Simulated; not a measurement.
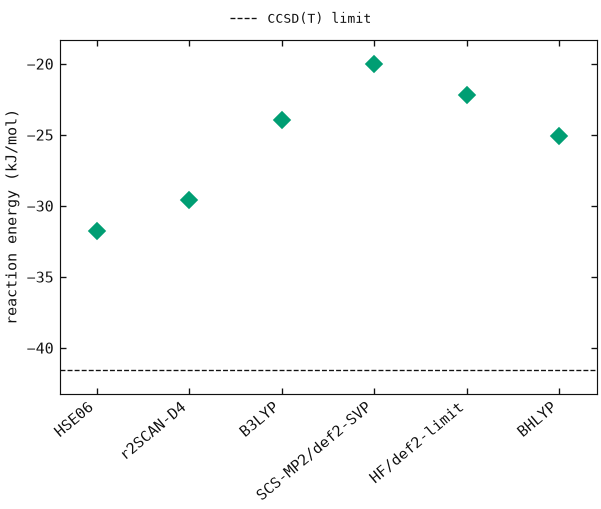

Electronic reaction energy of C₂H₃BF₂ (FB1CC1F) + HCl (Cl) → C₂H₃BClF (FB1CC1Cl) + HF (F) (SMILES in brackets) at several levels (functionals in def2-TZVPP unless a basis is named), isolated molecules at PBE0-D4 triple-zeta geometries, minima by their frequencies, no zero-point or thermal terms. The line is frozen-core CCSD(T) at the basis limit (MP2 extrapolated from triple and quadruple zeta, plus CCSD(T) less MP2 in a smaller set). No dispersion term is added to HSE06, B3LYP and BHLYP. The distance of SCS-MP2/def2-SVP to the limit includes basis error. The limit lies 5.7 kJ/mol from CCSD(T)/def2-TZVPP, so the line itself is uncertain by a part of that.

Question: What do zero-point energy and temperature add?

Answer: Zero-point change 3.8 kJ/mol; at 298.15 K and 1 bar the CCSD(T) limit plus thermal terms gives an enthalpy of reaction of −37.0 and a free energy of −36.8 kJ/mol (harmonic PBE0-D4 modes, ideal gas).

Question: Give the values.

Answer:
| level | kJ/mol | less CCSD(T) limit |
| --- | --- | --- |
| HSE06 | −31.8 | 9.7 |
| r2SCAN-D4 | −29.6 | 11.9 |
| B3LYP | −24.0 | 17.6 |
| SCS-MP2/def2-SVP | −20.0 | 21.5 |
| HF/def2-limit | −22.2 | 19.3 |
| BHLYP | −25.1 | 16.5 |
| CCSD(T) limit | −41.5 | 0.0 |
